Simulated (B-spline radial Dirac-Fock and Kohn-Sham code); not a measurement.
Curium (Z = 96). Level of theory: a Dirac–Hartree–Slater potential of the neutral atom, no hole, surface-current nucleus; calculated with a radial B-spline solver.

A figure with this caption is to be made: «Total internal conversion coefficients against transition energy, at the marked points and joined by straight lines (also across edges). The total sums all shells and leaves out internal pair formation.» What will it show?

E1 goes from 6.18 at 14.2 keV to 0.00186 at 1670 keV; E2 goes from 69200 at 14.2 keV to 0.00538 at 1670 keV; E3 goes from 2.17 × 10⁷ at 14.2 keV to 0.0117 at 1670 keV; E4 goes from 6.79 × 10⁹ at 14.2 keV to 0.0217 at 1670 keV.

The result:

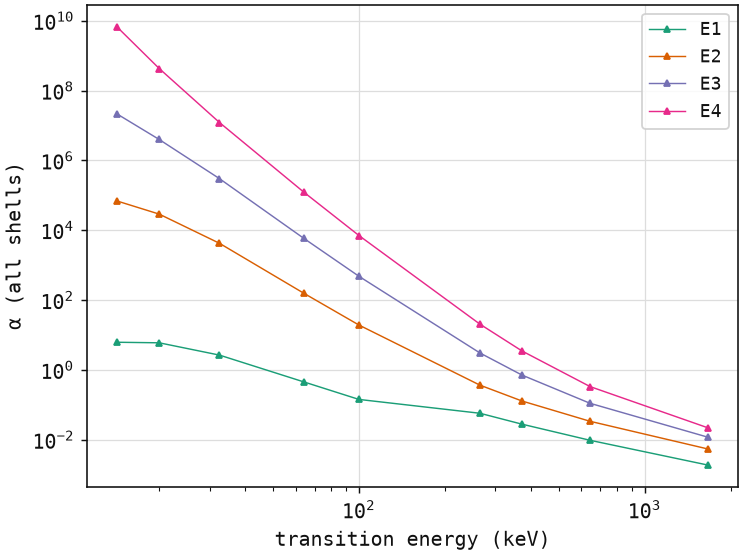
